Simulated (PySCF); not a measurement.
# C5H4 (SMILES C#CC=C=C): levels of theory compared

Aim: a comparison of 5 runs (HF/3-21G, HF/def2-SVP, B3LYP/6-31G*, SVWN5/6-31G*, r2SCAN/cc-pVTZ) of C5H4. The job is set up through a Python script.

Program for the calculation: PySCF 2.14.0.

### 1 The system as given

C5H4 has 9 atoms, charge 0, and is taken as a singlet. SMILES: `C#CC=C=C`. The shape is that of a GFN2-xTB optimisation.

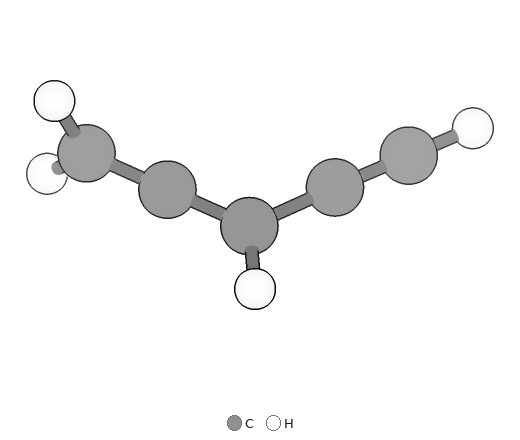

Viewed from a chosen angle; carbon grey, hydrogen white.

### 2 Energy and forces at HF/3-21G (run 1)

Contents of calc.py:

```python
from pyscf import gto

system = gto.M(
    atom='''
C     -0.086560     2.268820    -1.226560
C      0.304900     1.216140    -0.802890
C      0.799040    -0.011940    -0.308740
C      0.086690    -0.823000     0.425330
C     -0.621240    -1.621970     1.152010
H     -0.438670     3.179490    -1.609050
H      1.821180    -0.255780    -0.575000
H     -1.229510    -2.399730     0.716480
H     -0.635820    -1.552040     2.228410
''',
    basis='3-21g',
    max_memory=1860,
    verbose=3,
)

hf = system.RHF()
hf.conv_tol = 1e-10
hf.kernel()
if not hf.converged:
    hf = hf.newton().run(hf.mo_coeff, hf.mo_occ)

e_final = hf.e_tot
print('Final energy', e_final)
grad = hf.nuc_grad_method().kernel()
hf.analyze()
```

On the command line:

```console
OMP_NUM_THREADS=1 python calc.py
```

Output:

```text
converged SCF energy = -190.470952353641
[... 17 lines left out ...]
MO #8   energy= -0.97338746636047  occ= 2
[... 8 lines left out ...]
MO #17  energy= -0.338653053243967 occ= 2
[... 8 lines left out ...]
MO #26  energy= 0.511329385357149  occ= 0
[... 8 lines left out ...]
MO #35  energy= 1.07948322078129   occ= 0
[... 8 lines left out ...]
MO #44  energy= 1.35779914976186   occ= 0
[... 8 lines left out ...]
MO #53  energy= 2.3511165504784    occ= 0
[... 10 lines left out ...]
Dipole moment(X, Y, Z, Debye): -0.12965, -0.66730,  0.40800
```

It took 2.1 s on 1 thread of Intel Xeon at 2.70GHz, shared host; peak memory 0.13 GiB.

### 3 Energy and gradient at HF/def2-SVP (run 2)

Contents of mol.xyz:

```xyz
9

C     -0.086560     2.268820    -1.226560
C      0.304900     1.216140    -0.802890
C      0.799040    -0.011940    -0.308740
C      0.086690    -0.823000     0.425330
C     -0.621240    -1.621970     1.152010
H     -0.438670     3.179490    -1.609050
H      1.821180    -0.255780    -0.575000
H     -1.229510    -2.399730     0.716480
H     -0.635820    -1.552040     2.228410
```

Contents of calc.py:

```python
from pyscf import gto

molecule = gto.M(
    atom='mol.xyz',
    max_memory=1860,
    verbose=3,
    basis='def2-svp',
)

hf = molecule.RHF()
hf.conv_tol = 1e-10
hf.kernel()
if not hf.converged:
    hf = hf.newton().run(hf.mo_coeff, hf.mo_occ)

e_final = hf.e_tot
print('Final energy', e_final)
grad = hf.nuc_grad_method().kernel()
hf.analyze()
```

On the command line:

```console
OMP_NUM_THREADS=1 python calc.py
```

Output:

```text
converged SCF energy = -191.391922610345
[... 19 lines left out ...]
MO #10  energy= -0.709335296102418 occ= 2
[... 15 lines left out ...]
MO #26  energy= 0.375340882329158  occ= 0
[... 15 lines left out ...]
MO #42  energy= 0.895218362659556  occ= 0
[... 15 lines left out ...]
MO #58  energy= 1.73176688403839   occ= 0
[... 15 lines left out ...]
MO #74  energy= 2.38119284796712   occ= 0
[... 15 lines left out ...]
MO #90  energy= 4.2902772572791    occ= 0
[... 10 lines left out ...]
Dipole moment(X, Y, Z, Debye): -0.14484, -0.67648,  0.42285
```

Run time: 7.2 s. Hardware: 1 thread of Intel Xeon at 2.70GHz, shared host; peak memory 0.18 GiB.

Runs 3 to 4 aren't shown in full; the table further down has their settings and results.

### 4 Energy and forces at r2SCAN/cc-pVTZ (run 5)

Contents of run.py:

```python
from pyscf import gto, dft

molecule = gto.M(
    atom='''
C     -0.086560     2.268820    -1.226560
C      0.304900     1.216140    -0.802890
C      0.799040    -0.011940    -0.308740
C      0.086690    -0.823000     0.425330
C     -0.621240    -1.621970     1.152010
H     -0.438670     3.179490    -1.609050
H      1.821180    -0.255780    -0.575000
H     -1.229510    -2.399730     0.716480
H     -0.635820    -1.552040     2.228410
''',
    basis='cc-pvtz',
    max_memory=1860,
    verbose=4,
    charge=0,
)

mf = dft.RKS(molecule, xc='r2scan')
mf.conv_tol = 1e-10
mf.grids.level = 5
mf.kernel()
if not mf.converged:
    mf = mf.newton().run(mf.mo_coeff, mf.mo_occ)

etot = mf.e_tot
print('E = %.10f Eh' % etot)
grad = mf.nuc_grad_method().kernel()
mf.analyze()
```

On the command line:

```console
OMP_NUM_THREADS=1 python run.py
```

Output:

```text
PySCF version 2.14.0

[... 132 lines left out ...]
MO #26  energy= 0.185245589829368  occ= 0
[... 35 lines left out ...]
MO #62  energy= 0.926478038096187  occ= 0
[... 35 lines left out ...]
MO #98  energy= 2.32398047134814   occ= 0
[... 35 lines left out ...]
MO #134 energy= 3.11551398300809   occ= 0
[... 35 lines left out ...]
MO #170 energy= 4.29182516259613   occ= 0
[... 35 lines left out ...]
MO #206 energy= 16.8944245128588   occ= 0
[... 218 lines left out ...]
Dipole moment(X, Y, Z, Debye): -0.09479, -0.67728,  0.40258
```

Run time: 4.2 min. Hardware: 1 thread of Intel Xeon at 2.70GHz, shared host; peak memory 1.7 GiB.

### 5 The series

```tsv
run	level	integration grid	energy (Eh)	dipole moment (D)	HOMO energy (eV)	LUMO energy (eV)	wall time
1	HF/3-21G	–	-190.470952	0.79	-9.22	3.49	2.1 s
2	HF/def2-SVP	–	-191.391923	0.81	-9.34	3.21	7.2 s
3	B3LYP/6-31G* (spherical functions)	5	-192.794293	0.64	-6.45	-0.49	28 s
4	SVWN5/6-31G* (spherical functions)	5	-190.981323	0.67	-5.74	-1.41	15 s
5	r2SCAN/cc-pVTZ	5	-192.747620	0.79	-6.12	-1.45	4.2 min
```

### 6 Outcome

| quantity | value |
| --- | --- |
| run 5: total energy | -192.74762 Eh |
| run 5: dipole moment | 0.79 D |
| run 5: HOMO energy | -6.12 eV |
| run 5: LUMO energy | -1.45 eV |
| run 5: HOMO–LUMO gap | 4.67 eV |
| run 5: largest force on an atom | 0.551 eV/Å |

In words: The dipole moment (its size) runs from 0.64 D (B3LYP/6-31G*) to 0.81 D (HF/def2-SVP). The two ends differ in method and basis. The HOMO–LUMO gap runs from 4.32 eV (SVWN5/6-31G*) to 12.70 eV (HF/3-21G). Totals of different functionals can't be ranked against each other. All runs together took 5.1 min, the longest 4.2 min.
